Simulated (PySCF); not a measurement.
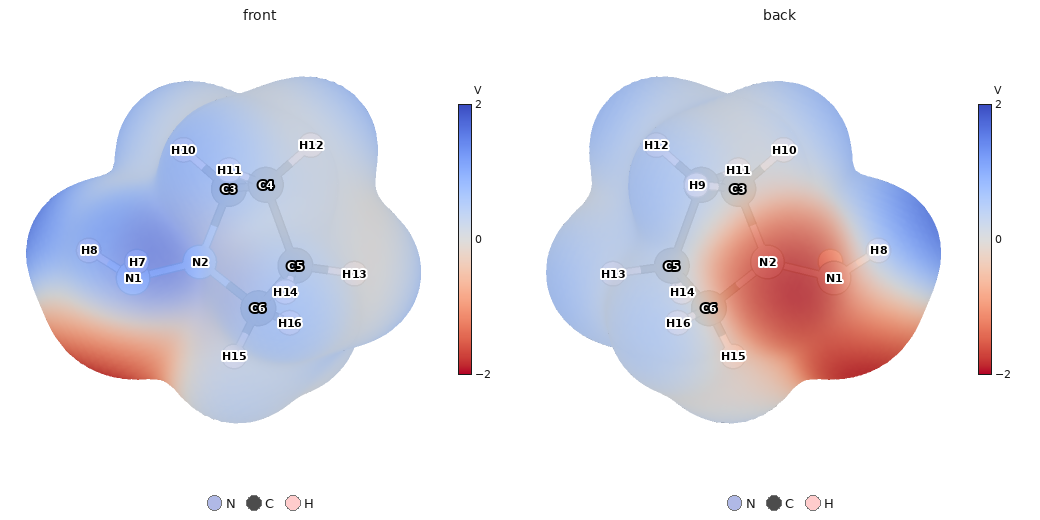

C$_{4}$H$_{10}$N$_{2}$ (SMILES NN1CCCC1). The molecular electrostatic potential painted on the density surface at 0.002 e/bohr³, seen from the front and from behind; red is negative and blue positive.

Geometry: GFN2-xTB, normal-mode sample at 300 K.

These are results of CAM-B3LYP/def2-SVPD, SCF density, gas phase in PySCF, not measurements.

Input

```
{"job": {"kind": "uv", "xc": "CAM-B3LYP", "basis": "def2-SVPD", "nstates": 5, "ntriplets": 2}, "charge": 0, "multiplicity": 1}
N      1.982376    -0.200242    -0.189744
N      0.742428    -0.057755    -0.913229
C     -0.302375    -1.038038    -0.641584
C     -0.956208    -0.643183     0.759841
C     -0.840438     0.942184     0.667118
C      0.107746     1.222542    -0.545101
H      1.793345    -0.318042     0.834932
H      2.520210    -1.038933    -0.435126
H     -1.031706    -0.889944    -1.472056
H      0.165267    -2.062528    -0.761325
H     -0.449858    -1.054820     1.666283
H     -2.015285    -0.970397     0.764081
H     -1.769861     1.485912     0.340507
H     -0.474718     1.429107     1.600048
H      0.879277     1.887233    -0.282788
H     -0.305658     1.583387    -1.497415
```

Run with:

```sh
OMP_NUM_THREADS=1 python probes_run.py task.json out
```

**Describe the electrostatic potential map.**

The most negative region (about −1.8 V, or −42 kcal/mol for a unit charge) lies over N1 and N2, the most positive (about +1.3 V, or +30 kcal/mol for a unit charge) over H8.

Time and hardware: the TDDFT CAM-B3LYP/def2-SVPD run behind this (16 atoms in its input) needed 31 s of wall time on one thread of Arm Neoverse V1, with a peak memory of 0.98 GiB. The host was shared with other jobs.
